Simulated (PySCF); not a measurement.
## Single-point calculation of CuCl

System: CuCl, SMILES [Cl][Cu].
Method: r2SCAN/def2-TZVPP, RKS, dispersion D4 (PySCF 2.14.0).

The geometry was optimised with PBE0-D4/def2-TZVP.

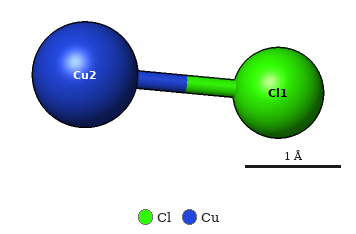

*The structure (ball-and-stick view, seen at an oblique angle; atoms are numbered from 1 in the order of the input). Sticks mark near contacts.*

Bond lengths as drawn: Cl–Cu 2.08 Å.

Input file (input.py)
```python
from pyscf import gto, dft

mol = gto.M(
    atom='input.xyz',
    max_memory=1860,
    basis='def2-tzvpp',
    verbose=3,
)

calc0 = dft.RKS(mol, xc='r2scan')
calc0.disp = 'd4'
calc0.grids.level = 5
calc0.conv_tol = 1e-10
calc0.kernel()
if not calc0.converged:
    calc0 = calc0.newton().run(calc0.mo_coeff, calc0.mo_occ)

e_final = calc0.e_tot
print(f'total energy: {e_final:.8f} hartree')
```

File input.xyz
```
2

Cl     0.841705    -0.386439     0.473249
Cu    -0.890328     0.315360    -0.431012
```

Hardware: 1 thread of Arm Neoverse V1, 24 GiB of memory available, shared host.

Command:
```bash
OMP_NUM_THREADS=1 python input.py
```

What the program printed
```
converged SCF energy = -2100.72463582072
total energy: -2100.72463582 hartree
```

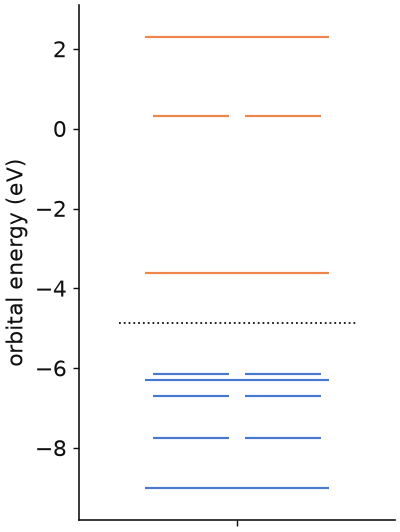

*Orbital energies near the frontier; the dotted line parts filled from empty levels, and levels within 0.02 eV of each other stand side by side.*

Highest filled −6.14 eV, lowest empty −3.61 eV, 2.53 eV apart.

Key numbers

| quantity | value |
| --- | --- |
| outcome | converged |
| total energy | −2100.724636 hartree |
| dispersion energy | −0.000207 hartree |
| basis functions | 106 |
| HOMO | −6.14 eV |
| LUMO | −3.61 eV |
| dipole moment | 4.81 D |
| wall time | 22 s |
| peak memory | 0.56 GiB |
